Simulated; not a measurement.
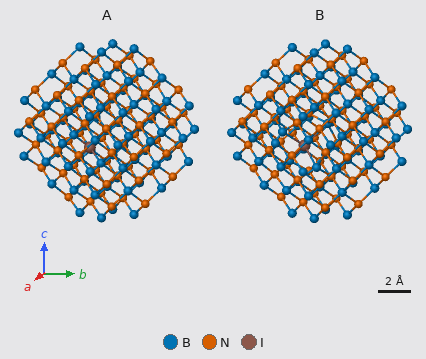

Two geometries of a defect cell of composition B₁₀₈N₁₀₇I, drawn at one scale. One is the start of a relaxation, the other its converged end. The picture is a ball-and-stick view of the atoms within 5.8 Å of the atom that moves most (axes of the cell of the calculation (origin shifted)), seen slightly off an axis.

Computed with DFT, PBEsol, PAW, plane waves. Set-up: plane-wave cutoff 420 eV; k-point mesh 1 × 1 × 1; mesh shifted by (0.25, 0.25, 0.25); no spin polarisation; atoms relaxed in a fixed cell; force threshold 0.03 eV/Å; at most 80 steps.

Question: Which geometry has the lower energy?

Answer: Structure B is the relaxed one. The largest move is that of a B atom, 0.72 Å along [−1 1 1]. Largest moves by element: B 0.72 Å, I 0.17 Å, N 0.15 Å. The cell doesn't change. Among the contacts that change: B–I 1.643 → 2.198 Å, B–B 2.546 → 1.995 Å, B–B 2.512 → 1.997 Å, B–I 1.493 → 1.990 Å. Among the angles between lasting bonds that change: B–N–B 107.6° → 80.3°, B–N–B 107.7° → 80.5°, N–B–I 109.4° → 83.9°. The energy falls by 27.320 eV per cell of the calculation in 16 geometry steps. The largest force component goes from 25 to 0.017 eV/Å. Cost: 56 s on 1 × NVIDIA GB300 Max-Q with 8 threads of Arm Neoverse-V2, peak memory 2.5 GiB.
